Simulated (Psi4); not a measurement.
**C2H4 (ethylene), step by step**

Wanted: a structure relaxation (HF/def2-TZVP), then vibrational wavenumbers, then the energy (DLPNO-CCSD(T)/cc-pVTZ) of C2H4 (ethylene). 

The calculation is run with Psi4 1.11.

**1. The molecule**

The species is C2H4 (6 atoms), meant as a singlet with charge 0. As SMILES, `C=C`. The coordinates come from a GFN2-xTB relaxation. The run starts from this shape.

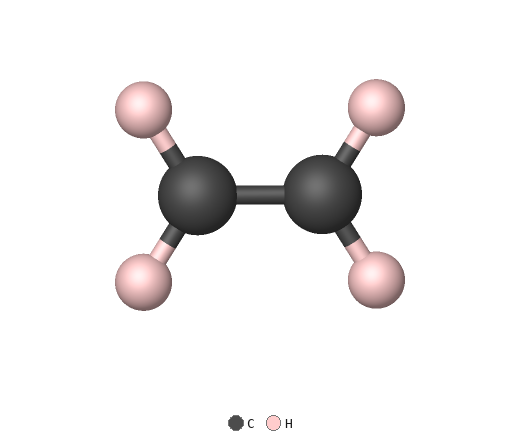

The structure, seen from a chosen angle (carbon dark grey, hydrogen pink).

**2. A structure relaxation at HF/def2-TZVP (density fitting) (run 1)**

The input, job.py:

```python
import psi4

psi4.set_memory('1600 MB')
psi4.set_num_threads(1)
psi4.core.set_output_file('run.log', False)

m = psi4.geometry("""
C     -0.086880    -0.636790    -0.142220
C      0.086650     0.636720     0.142160
H      0.031180    -1.409010     0.600400
H     -0.356240    -0.969850    -1.131230
H     -0.029250     1.409080    -0.600620
H      0.354540     0.969850     1.131520
units angstrom
""")

options = {'basis': 'def2-TZVP', 'geom_maxiter': 60}
psi4.set_options(options)

E = psi4.optimize("scf")
print('E =', round(E, 9))
print(m.to_string(dtype='xyz', units='Angstrom'))
```

Started as:

```bash
$ python job.py
```

run.log:

```text
gradient() will perform analytic gradient computation.

   => Loading Basis Set <=

    Name: DEF2-TZVP
    Role: ORBITAL
    Keyword: BASIS

         ---------------------------------------------------------
                                   SCF
                              RHF Reference
                        1 Threads,   1525 MiB Core
         ---------------------------------------------------------

  ==> Geometry <==

    Molecular point group: c1
    Full point group: C1

    Geometry (in Angstrom), charge = 0, multiplicity = 1:

       Center              X                  Y                   Z               Mass
    ------------   -----------------  -----------------  -----------------  -----------------
         C           -0.086789807956    -0.636762550248    -0.142196831176    12.000000000000
         C            0.086740192044     0.636747449752     0.142183168824    12.000000000000
         H            0.031270192044    -1.408982550248     0.600423168824     1.007825032230
         H           -0.356149807956    -0.969822550248    -1.131206831176     1.007825032230
         H           -0.029159807956     1.409107449752    -0.600596831176     1.007825032230
         H            0.354630192044     0.969877449752     1.131543168824     1.007825032230

  Running in c1 symmetry.

  Rotational constants: A =      5.00649  B =      1.02224  C =      0.84891 [cm^-1]
  Rotational constants: A = 150090.72626  B =  30645.94905  C =  25449.59210 [MHz]
  Nuclear repulsion =   33.665849386684904

  Charge       = 0
  Multiplicity = 1
  Electrons    = 16
  Nalpha       = 8
  Nbeta        = 8

  ==> Algorithm <==

  SCF Algorithm Type is DF.
  DIIS enabled.
  MOM disabled.
  Fractional occupation disabled.
  Guess Type is SAD.
  Energy threshold   = 1.00e-08
  Density threshold  = 1.00e-08
  Integral threshold = 1.00e-12

  ==> Primary Basis <==

  Basis Set: DEF2-TZVP
    Blend: DEF2-TZVP
    Number of shells: 38
    Number of basis functions: 86
    Number of Cartesian functions: 96
    Spherical Harmonics?: true
    Max angular momentum: 3

   => Loading Basis Set <=

    Name: (DEF2-TZVP AUX)
    Role: JKFIT
    Keyword: DF_BASIS_SCF

  ==> Integral Setup <==

  DFHelper Memory: AOs need 0.014 GiB; user supplied 1.118 GiB.
  SCF_SUBTYPE=INCORE selected. In-core MEM_DF algorithm will be used.
  Using in-core AOs.

  ==> MemDFJK: Density-Fitted J/K Matrices <==

    J tasked:                   Yes
    K tasked:                   Yes
    wK tasked:                   No
    Memory [MiB]:              1144
    Algorithm:                 Core
    Schwarz Cutoff:           1E-12
    Mask sparsity (%):       0.0270
    Fitting Condition:        1E-10

   => Auxiliary Basis Set <=

  Basis Set: (DEF2-TZVP AUX)
    Blend: DEF2-UNIVERSAL-JKFIT
    Number of shells: 74
    Number of basis functions: 222
    Number of Cartesian functions: 258
    Spherical Harmonics?: true
    Max angular momentum: 4

  Minimum eigenvalue in the overlap matrix is 2.0507067275E-04.
  Reciprocal condition number of the overlap matrix is 2.9166095208E-05.
    Using symmetric orthogonalization.

  ==> Pre-Iterations <==

  SCF Guess: Superposition of Atomic Densities via on-the-fly atomic UHF (no occupation information).

   -------------------------
    Irrep   Nso     Nmo
   -------------------------
     A         86      86
   -------------------------
    Total      86      86
   -------------------------

  ==> Iterations <==

                           Total Energy        Delta E     RMS |[F,P]|

   @DF-RHF iter SAD:   -77.33605710660261   -7.73361e+01   0.00000e+00
   @DF-RHF iter   1:   -77.99286711830756   -6.56810e-01   4.10794e-03 DIIS/ADIIS
   @DF-RHF iter   2:   -78.05456497520677   -6.16979e-02   1.66278e-03 DIIS/ADIIS
   @DF-RHF iter   3:   -78.06490684792890   -1.03419e-02   2.63419e-04 DIIS/ADIIS
   @DF-RHF iter   4:   -78.06543752965723   -5.30682e-04   2.60424e-05 DIIS
   @DF-RHF iter   5:   -78.06544321947460   -5.68982e-06   3.03660e-06 DIIS
   @DF-RHF iter   6:   -78.06544330466934   -8.51947e-08   3.33988e-07 DIIS
   @DF-RHF iter   7:   -78.06544330557112   -9.01778e-10   5.98767e-08 DIIS
   @DF-RHF iter   8:   -78.06544330560004   -2.89191e-11   1.15385e-08 DIIS
   @DF-RHF iter   9:   -78.06544330560068   -6.39488e-13   4.57257e-09 DIIS
  Energy and wave function converged.

  ==> Post-Iterations <==

    Orbital Energies [Eh]
    ---------------------

    Doubly Occupied:

       1A    -11.226013     2A    -11.224144     3A     -1.038516
       4A     -0.793837     5A     -0.644779     6A     -0.593579
       7A     -0.504982     8A     -0.380821

    Virtual:

       9A      0.145463    10A      0.176874    11A      0.196134
      12A      0.200043    13A      0.245391    14A      0.302660
      15A      0.324464    16A      0.335133    17A      0.344849
[... 22 lines of this table left out ...]
      84A      5.410149    85A     23.049027    86A     23.735204

    Final Occupation by Irrep:
              A
    DOCC [     8 ]
    NA   [     8 ]
    NB   [     8 ]

  @DF-RHF Final Energy:   -78.06544330560068

   => Energetics <=

    Nuclear Repulsion Energy =             33.6658493866849042
    One-Electron Energy =                -170.6492428390403973
    Two-Electron Energy =                  58.9179501467548192
    Total Energy =                        -78.0654433056006809

Computation Completed

Properties will be evaluated at   0.000000,   0.000000,   0.000000 [a0]

Properties computed using the SCF density matrix

 Multipole Moments:

[... 5 lines left out ...]
 Dipole X            :         -0.0003678            0.0005538            0.0001861
 Dipole Y            :         -0.0001373            0.0001686            0.0000312
 Dipole Z            :         -0.0001816            0.0001525           -0.0000291
[... 107 lines left out ...]
	                                 ==> Convergence Check <==
[... 1 line left out ...]
	Measures of convergence in internal coordinates in au.
[... 4 lines left out ...]
	   Step    Total Energy     Delta E     Max Force     RMS Force      Max Disp      RMS Disp   ~
[... 1 line left out ...]
	  Convergence Criteria     1.00e-06 *    3.00e-04 *             o    1.20e-03 *             o~
[... 104 lines left out ...]
                           Total Energy        Delta E     RMS |[F,P]|
[... 1 line left out ...]
   @DF-RHF iter   0:   -78.07140718885063   -7.80714e+01   1.18834e-04
   @DF-RHF iter   1:   -78.06549831665356    5.90887e-03   1.68484e-05 DIIS
   @DF-RHF iter   2:   -78.06549971269966   -1.39605e-06   7.12615e-06 DIIS
   @DF-RHF iter   3:   -78.06549988220202   -1.69502e-07   1.06864e-06 DIIS
   @DF-RHF iter   4:   -78.06549989054967   -8.34766e-09   1.70507e-07 DIIS
   @DF-RHF iter   5:   -78.06549989083088   -2.81204e-10   3.47390e-08 DIIS
   @DF-RHF iter   6:   -78.06549989084623   -1.53477e-11   8.56012e-09 DIIS
  Energy and wave function converged.
[... 3 lines left out ...]
    Final Occupation by Irrep:
[... 5 lines left out ...]
  @DF-RHF Final Energy:   -78.06549989084623
[... 3 lines left out ...]
    Nuclear Repulsion Energy =             33.7644851880626646
    One-Electron Energy =                -170.8428759104829737
    Two-Electron Energy =                  59.0128908315740688
    Total Energy =                        -78.0654998908462261
[... 14 lines left out ...]
 Dipole X            :          0.0002491           -0.0004146           -0.0001655
 Dipole Y            :         -0.0000755            0.0000965            0.0000210
 Dipole Z            :         -0.0001400            0.0001820            0.0000421
[... 86 lines left out ...]
	                                 ==> Convergence Check <==
[... 1 line left out ...]
	Measures of convergence in internal coordinates in au.
[... 4 lines left out ...]
	   Step    Total Energy     Delta E     Max Force     RMS Force      Max Disp      RMS Disp
[... 1 line left out ...]
	  Convergence Criteria     1.00e-06 *    3.00e-04 *             o    1.20e-03 *             o
[... 73 lines left out ...]
                           Total Energy        Delta E     RMS |[F,P]|
[... 1 line left out ...]
   @DF-RHF iter   0:   -78.06495904762505   -7.80650e+01   3.36262e-05
   @DF-RHF iter   1:   -78.06550201127092   -5.42964e-04   3.75604e-06 DIIS
   @DF-RHF iter   2:   -78.06550207316862   -6.18977e-08   1.68194e-06 DIIS
   @DF-RHF iter   3:   -78.06550208277784   -9.60922e-09   2.63152e-07 DIIS
   @DF-RHF iter   4:   -78.06550208341208   -6.34245e-10   4.92535e-08 DIIS
   @DF-RHF iter   5:   -78.06550208344187   -2.97860e-11   1.18959e-08 DIIS
   @DF-RHF iter   6:   -78.06550208344368   -1.80478e-12   3.41116e-09 DIIS
  Energy and wave function converged.
[... 8 lines left out ...]
       1A    -11.224547     2A    -11.222653     3A     -1.039896
       4A     -0.793756     5A     -0.647246     6A     -0.592718
       7A     -0.506250     8A     -0.381240

    Virtual:

       9A      0.146124    10A      0.177000    11A      0.196912
      12A      0.200005    13A      0.245364    14A      0.301784
      15A      0.324805    16A      0.334857    17A      0.344673
[... 22 lines of this table left out ...]
      84A      5.417173    85A     23.055330    86A     23.753668

    Final Occupation by Irrep:
              A
    DOCC [     8 ]
    NA   [     8 ]
    NB   [     8 ]

  @DF-RHF Final Energy:   -78.06550208344368

   => Energetics <=

    Nuclear Repulsion Energy =             33.7508524019473342
    One-Electron Energy =                -170.8160967863368569
    Two-Electron Energy =                  58.9997423009458544
    Total Energy =                        -78.0655020834436755

Computation Completed

Properties will be evaluated at   0.000000,   0.000000,   0.000000 [a0]

Properties computed using the SCF density matrix

 Multipole Moments:

 ------------------------------------------------------------------------------------
     Multipole            Electronic (a.u.)      Nuclear  (a.u.)        Total (a.u.)
 ------------------------------------------------------------------------------------

 L = 1.  Multiply by 2.5417464519 to convert [e a0] to [Debye]
 Dipole X            :         -0.0002254            0.0003611            0.0001357
 Dipole Y            :          0.0000066           -0.0000162           -0.0000096
 Dipole Z            :          0.0000384           -0.0000711           -0.0000327
 Magnitude           :                                                    0.0001399

 ------------------------------------------------------------------------------------

	total time  =          0 seconds =       0.00 minutes

         ------------------------------------------------------------
                                   SCF GRAD
         ------------------------------------------------------------

  ==> Geometry <==

    Molecular point group: c1
    Full point group: C1

    Geometry (in Angstrom), charge = 0, multiplicity = 1:

       Center              X                  Y                   Z               Mass
    ------------   -----------------  -----------------  -----------------  -----------------
         C           -0.086818107290    -0.635566944845    -0.141847038700    12.000000000000
         C            0.086785757050     0.635568395171     0.141853407840    12.000000000000
         H            0.031590139193    -1.401562145212     0.602913711908     1.007825032230
         H           -0.354368993357    -0.962000505722    -1.130429914748     1.007825032230
         H           -0.031368054836     1.401561219402    -0.602952411542     1.007825032230
         H            0.354532097764     0.961984162754     1.130392778129     1.007825032230

  Nuclear repulsion =   33.750852401947334

   => Auxiliary Basis Set <=

  Basis Set: (DEF2-TZVP AUX)
    Blend: DEF2-UNIVERSAL-JKFIT
    Number of shells: 74
    Number of basis functions: 222
    Number of Cartesian functions: 258
    Spherical Harmonics?: true
    Max angular momentum: 4

  -Total Gradient:
     Atom            X                  Y                   Z
    ------   -----------------  -----------------  -----------------
       1        0.000021284176     0.000144749697     0.000032284716
       2       -0.000054477314    -0.000146078193    -0.000026971716
       3       -0.000008382048    -0.000001562423    -0.000054156502
       4        0.000011231337    -0.000027274032     0.000046255551
       5        0.000027494415     0.000002470092     0.000050567074
       6        0.000002849434     0.000027694860    -0.000047979123

	total time  =          0 seconds =       0.00 minutes

    			-----------------------------------------

    			 OPTKING 3.0: for geometry optimizations

    			        with contributions from

    			-----------------------------------------

	                            ===> Fragment 1 <==

	 Z (Atomic Numbers)          Masses                          Geom
	       6.000000            12.000000         -0.16406245 -1.20104746 -0.26805205
	       6.000000            12.000000          0.16400131  1.20105020  0.26806409
	       1.000000             1.007825          0.05969671 -2.64856860  1.13934179
	       1.000000             1.007825         -0.66966034 -1.81791749 -2.13620294
	       1.000000             1.007825         -0.05927703  2.64856685 -1.13941492
	       1.000000             1.007825          0.66996857  1.81788660  2.13613276

	 - Coordinate -           - BOHR/RAD -       - ANG/DEG -
	 R(1,2)           =         2.482966           1.313929
	 R(1,3)           =         2.031291           1.074913
	 R(1,4)           =         2.031292           1.074913
[... 11 lines of this table left out ...]
	 D(4,1,2,6)       =         3.141812         180.012589

	        --- Internal Coordinate Step in ANG or DEG, aJ/ANG or AJ/DEG ---
	-------------------------------------------------------------------------------
	           Coordinate      Previous         Force          Change          New
	           ----------      --------        ------          ------        ------
	               R(1,2)       1.31393        0.00099        0.00012       1.31405
	               R(1,3)       1.07491        0.00031        0.00005       1.07496
	               R(1,4)       1.07491        0.00031        0.00005       1.07496
[... 11 lines of this table left out ...]
	           D(4,1,2,6)     180.01259       -0.00000       -0.02929     179.98330
	-------------------------------------------------------------------------------

	                                 ==> Convergence Check <==

	Measures of convergence in internal coordinates in au.

	Criteria marked as inactive (o), active & met (*), and active & unmet ( ).

	----------------------------------------------------------------------------------------------
	   Step    Total Energy     Delta E     Max Force     RMS Force      Max Disp      RMS Disp
	----------------------------------------------------------------------------------------------
	  Convergence Criteria     1.00e-06 *    3.00e-04 *             o    1.20e-03 *             o
	----------------------------------------------------------------------------------------------
	     3     -78.06550208   -2.19e-06      1.21e-04 *    4.45e-05 o    6.08e-04 *    3.30e-04 o  ~
	----------------------------------------------------------------------------------------------

Next Geometry in Ang
	Fragment 1 (Ang)

	    C  -0.0867277583  -0.6356286984  -0.1418805358
	    C   0.0870279861   0.6356083347   0.1418129326
	    H   0.0315580662  -1.4014701272   0.6031264894
	    H  -0.3544300455  -0.9618176346  -1.1305548308
	    H  -0.0315474143   1.4014735924  -0.6031233882
	    H   0.3544720044   0.9618187147   1.1305498656

    Final optimized geometry and variables:
    Molecular point group: c1
    Full point group: C1

    Geometry (in Angstrom), charge = 0, multiplicity = 1:

    C           -0.086818107290    -0.635566944845    -0.141847038700
    C            0.086785757050     0.635568395171     0.141853407840
    H            0.031590139193    -1.401562145212     0.602913711908
    H           -0.354368993357    -0.962000505722    -1.130429914748
    H           -0.031368054836     1.401561219402    -0.602952411542
    H            0.354532097764     0.961984162754     1.130392778129

[set-up sections that repeat, and orbital energies of the middle runs, are left out above]
```

Standard output:

```text
Some dependencies such as QCElemental have not yet finished migration to pydantic v2. If issues are encountered please downgrade pydantic or upgrade QCElemental as appropriate
	Previous geometry is closer to target in internal coordinates, so using that one.

	Best geometry has RMS(Delta(q)) = 1.02e-07

Optimizer: Optimization complete!
E = -78.065502083
6
0 1 C2H4
C                    -0.086818107290    -0.635566944845    -0.141847038700
C                     0.086785757050     0.635568395171     0.141853407840
H                     0.031590139193    -1.401562145212     0.602913711908
H                    -0.354368993357    -0.962000505722    -1.130429914748
H                    -0.031368054836     1.401561219402    -0.602952411542
H                     0.354532097764     0.961984162754     1.130392778129
```

Run time: 3.6 s. Hardware: 1 thread of Intel Xeon 6975P-C (Granite Rapids), shared host; peak memory 0.24 GiB.

Steps, from the record of the run:

```csv
step,energy from the first frame kept (eV),largest force (eV/Å)
0,0.0000,0.1207
1,-0.0015,0.0803
2,-0.0016,0.0081
```

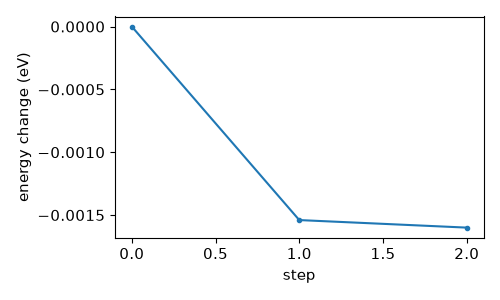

Energy along the run.

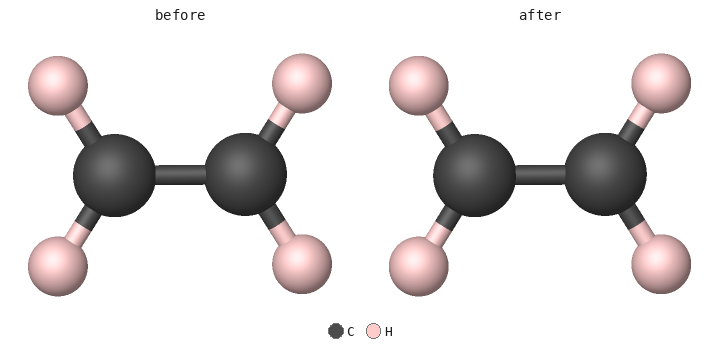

Before and after, at one scale.

After the run. Bond lengths: C1–C2 1.314 Å, C1–H3 1.075 Å, C1–H4 1.075 Å, C2–H5 1.075 Å, C2–H6 1.075 Å. Angles: C1–C2–H5 121.7°, C1–C2–H6 121.7°, C2–C1–H3 121.7°, C2–C1–H4 121.7°, H5–C2–H6 116.6°, H3–C1–H4 116.6°.

(Continued in part 2 of 2.)
